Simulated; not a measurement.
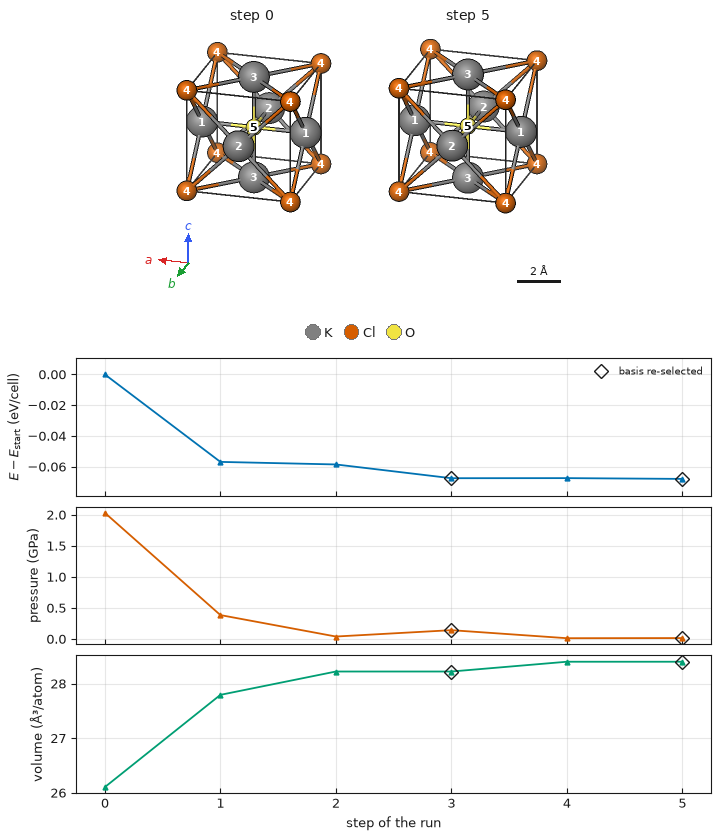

First and last geometry of a relaxation of crystalline K3ClO (built on the cubic perovskite type), with the history of the run. Style: ball-and-stick. Shown: the cell of the calculation, from a free direction.

Case: cubic perovskite type (Pm-3m, No. 221).

Computed with DFT PBE, scalar-relativistic, plane waves, PAW. (plane-wave cutoff 420 eV; k-point mesh 6 × 6 × 6; occupations gaussian; smearing width 0.02 eV; no spin polarisation; cell and atoms relaxed; force threshold 0.01 eV/Å; at most 80 steps)

### Read the history and describe the run.

It converged. Over 3 accepted moves (5 points after the start) the energy falls by 67.9 meV per cell of the calculation. All forces vanish by symmetry, so only the cell relaxes. Pressure: 2.03 GPa at the start and 0.02 GPa at the end. The SCF was repeated twice at an unchanged geometry on a basis and grid sized afresh for the cell, which shifted the energy by 8.9 meV per cell of the calculation at most. The atoms keep their places relative to the cell (all moves are under 0.005 Å). Cell: a = b = c 5.073 → 5.217 Å (+2.9 %). Volume +8.8 %. Near-neighbour distances that change, for instance: K1–Cl4 3.587 → 3.689 Å, K1–K2 3.587 → 3.689 Å, K1–O5 2.536 → 2.609 Å. The space group stays Pm-3m (No. 221). The run took 26 s on 1 thread of Arm Neoverse V1, on a shared host, peak memory 0.38 GiB.
